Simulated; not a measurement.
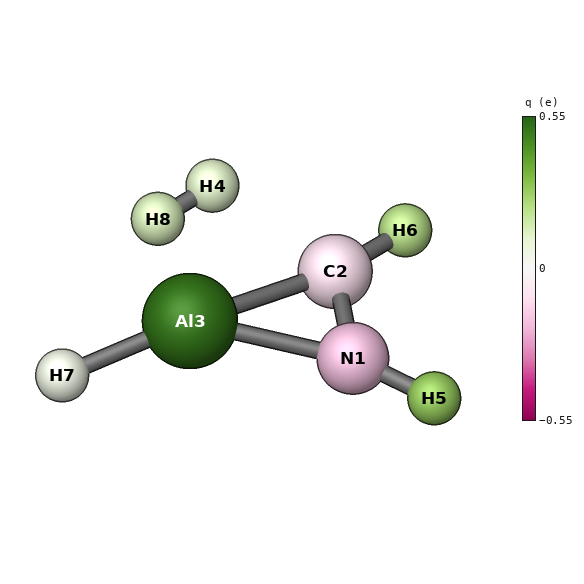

Atoms are coloured by their Mulliken charges. The species has charge +1 and is a spin singlet. The geometry was computed by an optimisation with PBE0-D4/def2-TZVP. No frequency run is at hand to confirm it as a minimum. Method: RKS PBE0-D4/def2-TZVP.

### Which atom carries the highest charge (most positive or least negative)?

Al3 (0.51 e).

### And the lowest?

N1 (−0.19 e).

List the Mulliken charges.

```tsv
atom	value (e)
N1	−0.19
C2	−0.10
Al3	0.51
H4	0.12
H5	0.28
H6	0.21
H7	0.05
H8	0.14
```

Mulliken values depend strongly on the basis set and can even reverse the polarity of a bond.

Timing: the PBE0-D4/def2-TZVP run behind this (8 atoms in its input) took 19 s (wall time) on 2 threads of Arm Neoverse V2. The host was shared, and the program was a development build.
